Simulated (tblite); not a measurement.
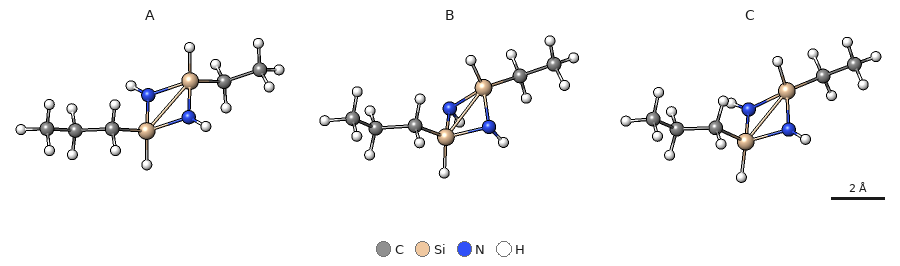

3 geometries from one relaxation of C₅H₁₆N₂Si₂, in shuffled order. A ball-and-stick model, seen at a tilt.

Computed with GFN2-xTB geometry optimisation, gas phase in tblite. 

### Order the frames from highest to lowest energy.

B, C, A. They are steps 0, 20, 141, at +39.3 kcal/mol, +4.41 kcal/mol relative to the last. After 141 geometry steps the energy has fallen by 39.3 kcal/mol. The largest move after the best rigid fit is that of an H atom, 1.83 Å. Largest moves by element: H 1.83 Å, N 0.63 Å, C 0.51 Å, Si 0.36 Å. Near-neighbour distances that change, for instance: Si–Si 2.420 → 2.600 Å, C–Si 1.834 → 1.890 Å, N–Si 1.688 → 1.735 Å, N–Si 1.714 → 1.744 Å. Among the angles between lasting bonds that change: Si–N–H 107.0° → 131.9°, Si–N–H 107.1° → 131.3°, Si–N–H 108.1° → 131.9°.

Run time: the GFN2-xTB geometry optimisation behind this (25 atoms in its input) needed 1.6 s on one thread of Arm Neoverse V2, with a peak memory of 0.19 GiB. The host was shared, so the time is rough.
